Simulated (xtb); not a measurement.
# Run report: CH6OSi2, calculation of the molecule and its ions (part 2 of 2)

CH6OSi2, SMILES C1O[SiH2][SiH2]1; GFN1-xTB (xtb 6.7.1 later snapshot). The run did not end well. The geometry was optimised with GFN1-xTB. The settings are looser than a standard set-up, so the numbers are not reference values.

Geometry of the input (Å):
```
C  -0.7993  0.7827  -0.6116
O  -0.7120  -0.6767  -0.8565
Si 0.4043  -1.4661  0.0662
Si 0.6013  0.7503  0.7643
H  -0.6240  1.2812  -1.5744
H  -1.8412  1.0016  -0.3420
H  1.3796  -2.1379  -0.7802
H  -0.2346  -2.5095  0.8547
H  0.1266  1.3061  2.0358
H  1.6992  1.6683  0.4438
```

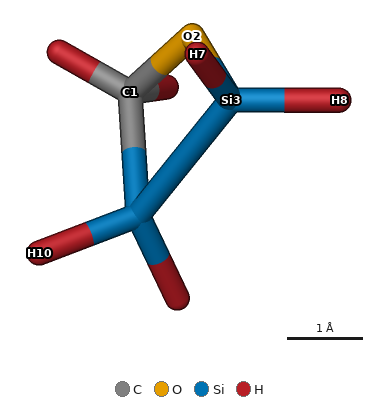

Figure 1. The structure as given in the input (stick view, seen at a tilt; atoms are numbered from 1 in the order of the input).

Log, continued
```
  62   -233.0144624  0.350427E+01  0.796E+01    3.44       1.0  T
  63   -230.0070801  0.300738E+01  0.108E+02    3.18       1.0  T
  64   -231.2428545 -0.123577E+01  0.842E+01    1.83       1.0  T
  65   -229.9150237  0.132783E+01  0.955E+01    4.33       1.0  T
  66   -229.8576185  0.574051E-01  0.947E+01    4.67       1.0  T
  67   -229.7913944  0.662242E-01  0.949E+01    5.03       1.0  T
  68   -229.9153353 -0.123941E+00  0.962E+01    4.33       1.0  T
  69   -229.9304147 -0.150794E-01  0.936E+01    4.26       1.0  T
  70   -229.9923240 -0.619093E-01  0.874E+01    3.95       1.0  T
  71   -230.0297122 -0.373882E-01  0.806E+01    3.70       1.0  T
  72   -230.0360882 -0.637596E-02  0.743E+01    3.40       1.0  T
  73   -230.0268552  0.923297E-02  0.689E+01    3.02       1.0  T
  74   -230.0615383 -0.346831E-01  0.651E+01    2.63       1.0  T
  75   -230.2788220 -0.217284E+00  0.634E+01    2.32       1.0  T
  76   -230.5661868 -0.287365E+00  0.630E+01    2.17       1.0  T
  77   -230.5960247 -0.298379E-01  0.630E+01    2.16       1.0  T
  78   -230.5963067 -0.282034E-03  0.630E+01    2.16       1.0  T
  79   -231.0207831 -0.424476E+00  0.621E+01    2.13       1.0  T
  80   -231.4775277 -0.456745E+00  0.601E+01    2.32       1.0  T
  81   -231.5320260 -0.544983E-01  0.570E+01    1.71       1.0  T
  82   -232.9508277 -0.141880E+01  0.551E+01    1.81       1.0  T
  83   -231.0088782  0.194195E+01  0.748E+01    1.88       1.0  T
  84   -233.3805200 -0.237164E+01  0.524E+01    0.97       1.0  T
  85   -232.8995619  0.480958E+00  0.662E+01    2.86       1.0  T
  86   -166.9979288  0.659016E+02  0.421E+01    0.24       1.0  T
  87    -17.2484734  0.149749E+03  0.270E+01    0.71       1.0  T
  88   -230.5404796 -0.213292E+03  0.702E+01    2.22       1.0  T
  89   -227.5984083  0.294207E+01  0.518E+01    1.29       1.0  T
  90   -228.4366379 -0.838230E+00  0.776E+01    5.59       1.0  T
  91   -228.6783701 -0.241732E+00  0.709E+01    7.24       1.0  T
  92   -228.8899148 -0.211545E+00  0.396E+01    2.42       1.0  T
  93   -227.5288429  0.136107E+01  0.327E+01    0.86       1.0  T
  94   -225.5889595  0.193988E+01  0.353E+01    2.96       1.0  T
  95   -226.4978485 -0.908889E+00  0.321E+01    1.16       1.0  T
  96   -227.0269198 -0.529071E+00  0.312E+01    0.11       1.0  T
  97   -189.9211916  0.371057E+02  0.279E+01    0.91       1.0  T
  98   -227.4559001 -0.375347E+02  0.703E+01    0.21       1.0  T
  99   -109.7785951  0.117677E+03  0.304E+01    1.49       1.0  T
 100   -224.9570213 -0.115178E+03  0.355E+01    4.05       1.0  T
 101   -199.3132986  0.256437E+02  0.297E+01    2.76       1.0  T
 102   -228.3480564 -0.290348E+02  0.604E+01    2.72       1.0  T
 103     -4.1056048  0.224242E+03  0.371E+01    1.30       1.0  T
 104   -228.7667367 -0.224661E+03  0.350E+02  109.01       1.0  T
 105   -226.6102738  0.215646E+01  0.115E+02   11.62       1.0  T
 106   -229.4841117 -0.287384E+01  0.783E+01    8.44       1.0  T
 107   -234.2284880 -0.474438E+01  0.283E+01    3.29       1.0  T
 108   -233.3966867  0.831801E+00  0.379E+01    0.93       1.0  T
 109    -62.0243014  0.171372E+03  0.339E+01    1.10       1.0  T
 110   -231.9603588 -0.169936E+03  0.170E+01    2.63       1.0  T
 111   -242.8662521 -0.109059E+02  0.177E+01    2.20       1.0  T
 112   -232.9690362  0.989722E+01  0.232E+01    4.47       1.0  T
 113   -161.8320853  0.711370E+02  0.254E+01    0.46       1.0  T
 114   -241.6386769 -0.798066E+02  0.162E+01    2.20       1.0  T
 115   -237.8905859  0.374809E+01  0.184E+01    3.82       1.0  T
 116   -239.2364825 -0.134590E+01  0.261E+01    4.01       1.0  T
 117   -235.3572194  0.387926E+01  0.178E+01    8.36       1.0  T
 118   -232.3357696  0.302145E+01  0.373E+01    5.26       1.0  T
 119   -234.9680586 -0.263229E+01  0.283E+01   14.17       1.0  T
 120   -232.8938018  0.207426E+01  0.293E+01    2.12       1.0  T
 121   -235.0431106 -0.214931E+01  0.283E+01    9.29       1.0  T
 122   -233.8603845  0.118273E+01  0.251E+01    0.45       1.0  T
 123   -234.9950089 -0.113462E+01  0.276E+01    7.68       1.0  T
 124   -234.3721111  0.622898E+00  0.234E+01    0.55       1.0  T
 125   -235.3401512 -0.968040E+00  0.251E+01    5.48       1.0  T
 126   -237.3328063 -0.199266E+01  0.192E+01    0.19       1.0  T
 127   -234.9890733  0.234373E+01  0.253E+01    9.92       1.0  T
 128   -239.3132712 -0.432420E+01  0.133E+01    1.15       1.0  T
 129   -234.2454826  0.506779E+01  0.281E+01   12.27       1.0  T
 130   -233.4901107  0.755372E+00  0.173E+01    0.77       1.0  T
 131   -235.8442092 -0.235410E+01  0.215E+01    3.00       1.0  T
 132   -239.6434370 -0.379923E+01  0.121E+01    2.64       1.0  T
 133   -235.4057220  0.423772E+01  0.227E+01    8.59       1.0  T
 134   -234.3806523  0.102507E+01  0.147E+01    0.32       1.0  T
 135   -236.2555544 -0.187490E+01  0.184E+01    2.39       1.0  T
 136   -237.1645321 -0.908978E+00  0.133E+01    0.54       1.0  T
 137   -237.2304246 -0.658926E-01  0.141E+01    1.98       1.0  T
 138   -233.8610817  0.336934E+01  0.171E+01    0.19       1.0  T
 139   -238.5665060 -0.470542E+01  0.940E+00    5.26       1.0  T
 140   -243.2704657 -0.470396E+01  0.450E+00    2.38       1.0  T
 141   -235.7525127  0.751795E+01  0.221E+01    4.52       1.0  T
 142   -239.8238987 -0.407139E+01  0.113E+01    2.66       1.0  T
 143   -238.8116159  0.101228E+01  0.118E+01    1.38       1.0  T
 144   -233.7959037  0.501571E+01  0.152E+01    0.74       1.0  T
 145   -239.6295815 -0.583368E+01  0.901E+00    4.58       1.0  T
 146   -233.3035894  0.632599E+01  0.169E+01    0.91       1.0  T
 147   -239.2391629 -0.593557E+01  0.762E+00    6.18       1.0  T
 148   -243.3908042 -0.415164E+01  0.399E+00    3.16       1.0  T
 149   -236.2384420  0.715236E+01  0.169E+01    2.61       1.0  T
 150   -241.0075360 -0.476909E+01  0.716E+00    1.57       1.0  T
 151   -238.8151283  0.219241E+01  0.112E+01    1.82       1.0  T
 152   -243.5689635 -0.475384E+01  0.300E+00    2.19       1.0  T
 153   -239.0131398  0.455582E+01  0.129E+01    1.09       1.0  T
 154   -233.9956306  0.501751E+01  0.149E+01    0.33       1.0  T
 155   -242.5671553 -0.857152E+01  0.636E+00    0.02       1.0  T
 156   -243.5812246 -0.101407E+01  0.288E+00    2.85       1.0  T
 157   -243.5326813  0.485432E-01  0.516E+00    4.08       1.0  T
 158   -240.9365704  0.259611E+01  0.641E+00    5.28       1.0  T
 159   -236.4380621  0.449851E+01  0.118E+01    0.53       1.0  T
 160   -236.1357801  0.302282E+00  0.128E+01    0.75       1.0  T
 161   -241.2001484 -0.506437E+01  0.976E+00    1.72       1.0  T
 162   -243.4304341 -0.223029E+01  0.426E+00    0.80       1.0  T
 163   -239.7018072  0.372863E+01  0.828E+00    4.32       1.0  T
 164   -239.8505120 -0.148705E+00  0.890E+00    0.50       1.0  T
 165   -243.8774970 -0.402698E+01  0.348E+00    0.07       1.0  T
 166   -242.5140299  0.136347E+01  0.514E+00    3.45       1.0  T
 167   -243.6418310 -0.112780E+01  0.332E+00    0.91       1.0  T
 168   -240.0455842  0.359625E+01  0.759E+00    5.35       1.0  T
 169   -243.6666982 -0.362111E+01  0.274E+00    1.27       1.0  T
 170   -239.6677782  0.399892E+01  0.861E+00    4.30       1.0  T
 171   -243.9669827 -0.429920E+01  0.120E+00    1.51       1.0  T
 172   -240.4828072  0.348418E+01  0.789E+00    4.17       1.0  T
 173   -242.9333196 -0.245051E+01  0.373E+00    1.23       1.0  T
 174   -241.0609876  0.187233E+01  0.540E+00    4.60       1.0  T
 175   -243.0173241 -0.195634E+01  0.364E+00    1.67       1.0  T
 176   -239.9935241  0.302380E+01  0.825E+00    5.11       1.0  T
 177   -243.6019351 -0.360841E+01  0.248E+00    1.47       1.0  T
 178   -242.2160645  0.138587E+01  0.476E+00    3.81       1.0  T
 179   -242.2936604 -0.775959E-01  0.508E+00    1.01       1.0  T
 180   -243.9410929 -0.164743E+01  0.156E+00    0.71       1.0  T
 181   -243.1180659  0.823027E+00  0.366E+00    1.31       1.0  T
 182   -243.7561759 -0.638110E+00  0.250E+00    0.60       1.0  T
 183   -243.2806155  0.475560E+00  0.347E+00    0.94       1.0  T
 184   -241.2205243  0.206009E+01  0.715E+00    0.50       1.0  T
 185   -233.8117080  0.740882E+01  0.162E+01    0.77       1.0  T
 186   -241.0035642 -0.719186E+01  0.103E+01    2.13       1.0  T
 187   -241.2401728 -0.236609E+00  0.614E+00    5.01       1.0  T
 188   -243.5702247 -0.233005E+01  0.254E+00    2.84       1.0  T
 189   -242.8348775  0.735347E+00  0.499E+00    3.70       1.0  T
 190   -243.8568084 -0.102193E+01  0.180E+00    1.23       1.0  T
 191   -243.4620597  0.394749E+00  0.217E+00    2.02       1.0  T
 192   -243.8933253 -0.431266E+00  0.172E+00    2.54       1.0  T
 193   -242.6846985  0.120863E+01  0.361E+00    3.30       1.0  T
 194   -243.6499872 -0.965289E+00  0.239E+00    2.57       1.0  T
 195   -242.4160904  0.123390E+01  0.403E+00    3.49       1.0  T
 196   -243.7189999 -0.130291E+01  0.248E+00    2.78       1.0  T
 197   -243.2609035  0.458096E+00  0.318E+00    2.83       1.0  T
 198   -243.5046665 -0.243763E+00  0.286E+00    2.01       1.0  T
 199   -243.9754883 -0.470822E+00  0.132E+00    1.28       1.0  T
 200   -243.8623691  0.113119E+00  0.188E+00    1.20       1.0  T
 201   -243.5984222  0.263947E+00  0.274E+00    0.90       1.0  T
 202   -243.5547361  0.436862E-01  0.294E+00    0.70       1.0  T
 203   -243.4530792  0.101657E+00  0.317E+00    0.65       1.0  T
 204   -242.7244904  0.728589E+00  0.465E+00    0.40       1.0  T
 205   -240.5404356  0.218405E+01  0.799E+00    0.94       1.0  T
 206   -234.9276901  0.561275E+01  0.145E+01    0.77       1.0  T
 207   -241.2370977 -0.630941E+01  0.579E+00    2.85       1.0  T
 208   -241.6016260 -0.364528E+00  0.586E+00    4.40       1.0  T
 209   -243.0982846 -0.149666E+01  0.305E+00    2.89       1.0  T
 210   -243.8519389 -0.753654E+00  0.207E+00    3.01       1.0  T
 211   -243.7554090  0.965299E-01  0.196E+00    2.66       1.0  T
 212   -243.7784934 -0.230845E-01  0.179E+00    1.95       1.0  T
 213   -243.9721948 -0.193701E+00  0.658E-01    1.36       1.0  T
 214   -243.9709760  0.121877E-02  0.825E-01    1.34       1.0  T
 215   -243.9628668  0.810928E-02  0.897E-01    1.15       1.0  T
 216   -243.9620804  0.786338E-03  0.921E-01    1.05       1.0  T
 217   -243.9620515  0.289316E-04  0.929E-01    1.03       1.0  T
 218   -243.9553315  0.671994E-02  0.993E-01    1.03       1.0  T
 219   -243.9457749  0.955665E-02  0.107E+00    1.01       1.0  T
 220   -243.9375232  0.825170E-02  0.113E+00    0.98       1.0  T
 221   -243.9318361  0.568710E-02  0.116E+00    0.96       1.0  T
 222   -243.9272081  0.462798E-02  0.117E+00    0.94       1.0  T
 223   -243.9229547  0.425338E-02  0.117E+00    0.92       1.0  T
 224   -243.9201153  0.283941E-02  0.114E+00    0.90       1.0  T
 225   -243.9197088  0.406528E-03  0.110E+00    0.87       1.0  T
 226   -243.9222165 -0.250766E-02  0.105E+00    0.85       1.0  T
 227   -243.9276870 -0.547056E-02  0.982E-01    0.84       1.0  T
 228   -243.9356732 -0.798614E-02  0.906E-01    0.83       1.0  T
 229   -243.9451296 -0.945638E-02  0.814E-01    0.84       1.0  T
 230   -243.9545675 -0.943793E-02  0.707E-01    0.87       1.0  T
 231   -243.9626443 -0.807685E-02  0.594E-01    0.90       1.0  T
 232   -243.9687695 -0.612512E-02  0.484E-01    0.94       1.0  T
 233   -243.9730431 -0.427368E-02  0.388E-01    0.99       1.0  T
 234   -243.9758526 -0.280947E-02  0.312E-01    1.03       1.0  T
 235   -243.9776185 -0.176589E-02  0.260E-01    1.06       1.0  T
 236   -243.9786922 -0.107365E-02  0.229E-01    1.09       1.0  T
 237   -243.9793305 -0.638384E-03  0.215E-01    1.12       1.0  T
 238   -243.9797064 -0.375816E-03  0.208E-01    1.14       1.0  T
 239   -243.9799288 -0.222471E-03  0.205E-01    1.15       1.0  T
 240   -243.9800637 -0.134856E-03  0.200E-01    1.17       1.0  T
 241   -243.9801480 -0.843581E-04  0.192E-01    1.18       1.0  T
 242   -243.9801999 -0.518489E-04  0.179E-01    1.19       1.0  T
 243   -243.9802272 -0.272794E-04  0.159E-01    1.20       1.0  T
 244   -243.9802384 -0.112572E-04  0.135E-01    1.21       1.0  T
 245   -243.9802426 -0.422277E-05  0.109E-01    1.21       1.0  T
 246   -243.9802449 -0.228903E-05  0.855E-02    1.22       1.0  T
 247   -243.9802470 -0.204367E-05  0.645E-02    1.22       1.0  T
 248   -243.9802490 -0.200586E-05  0.473E-02    1.22       1.0  T
 249   -243.9802508 -0.183390E-05  0.338E-02    1.22       1.0  T
 250   -243.9802524 -0.156772E-05  0.236E-02    1.22       1.3  T
     SCC iter.                  ...        0 min,  0.274 sec
     gradient                   ...        0 min,  0.003 sec
------------------------------------------------------------------------
empirical EA shift (eV):    4.8455
delta SCC EA (eV): 6256.4151
------------------------------------------------------------------------
########################################################################
[ERROR] Program stopped due to fatal error
-3- Calculation terminated
-2- xtb_calculator_singlepoint: Electronic structure method terminated
-1- scf: Self consistent charge iterator did not converge
########################################################################
```

Standard error
```
ERROR STOP
Error termination. Backtrace:
abnormal termination of xtb
```

Outcome

| quantity | value |
| --- | --- |
| outcome | not converged |
| electrons treated | 24 |
| total energy | −13.783235 hartree |
| dispersion energy | −0.003294 hartree |
| basis functions | 40 |
| peak memory | 0.073 GiB |

Diagnosis

Settings noted for this run: method = gfn1-xtb; task = vipea; x = {"accuracy": 10}; geo = {"prev": "A"}. The run did not converge. Its last values aren't those of a finished run.

Timing: the xtb run behind this (10 atoms in its input) lasted 0.32 s of wall time on one thread of Arm Neoverse V1. Command: `xtb geom.xyz --acc 10 --input xtb.inp --vipea --gfn1 > run.log`. The host was shared with other jobs, which can slow a run.
